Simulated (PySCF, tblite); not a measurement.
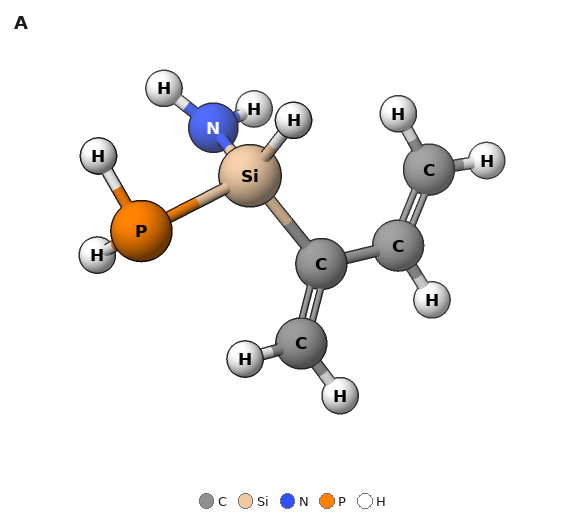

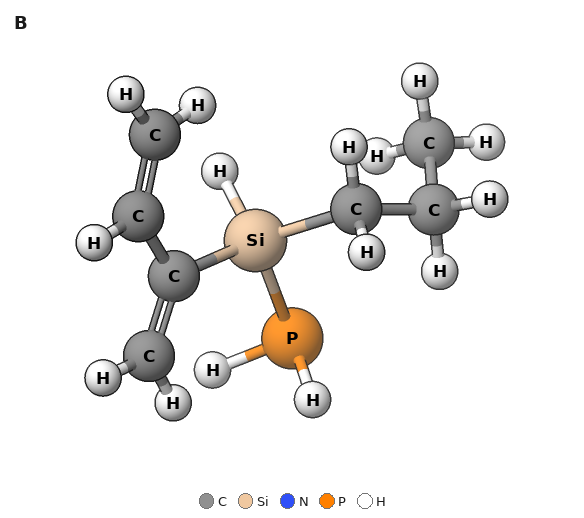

Two related species, optimised with GFN2-xTB; properties computed with PySCF 2.14.0. Both: charge 0, singlet.

Question: What are A and B?

Answer: A is C4H10NPSi (C=CC(=C)[Si@@H](N)P), B is C7H15PSi (C=CC(=C)[Si@H](P)CCC).

Compare them. With PBE0/pcSseg-1: dipole moment (D), HOMO–LUMO gap (eV), HOMO energy (Kohn–Sham orbital) (eV), shielding of Si (ppm), Hirshfeld charge of Si (e), IAO charge of Si (e). With GFN2-xTB: mean Si–C length (Å), mean Si–H length (Å), mean Si–P length (Å).

```
                            quantity      A      B
                   dipole moment (D)   2.08   1.42
                  HOMO–LUMO gap (eV)   5.99   5.97
HOMO energy (Kohn–Sham orbital) (eV)  −7.00  −6.98
               shielding of Si (ppm)  367.4  370.5
          Hirshfeld charge of Si (e)   0.33   0.31
                IAO charge of Si (e)   0.85   0.69
                mean Si–C length (Å)  1.894  1.910
                mean Si–H length (Å)  1.479  1.476
                mean Si–P length (Å)  2.250  2.251
```

Each is one conformer, and GFN2-xTB frequency runs at these geometries show minima.

The geometry is semi-empirical. Around P, Si such bond lengths and angles can be off by a tenth of an ångström or more and by several degrees, and values that hang on the shape move with them.

Wall time of the runs with 17 to 24 atoms in the input: PBE0/pcSseg-1 NMR shielding in PySCF (2 runs), 50 s to 1.8 min each. They ran on one thread of Arm Neoverse N1. The times give a sense of scale. The hosts were shared with other jobs, which can slow a run.
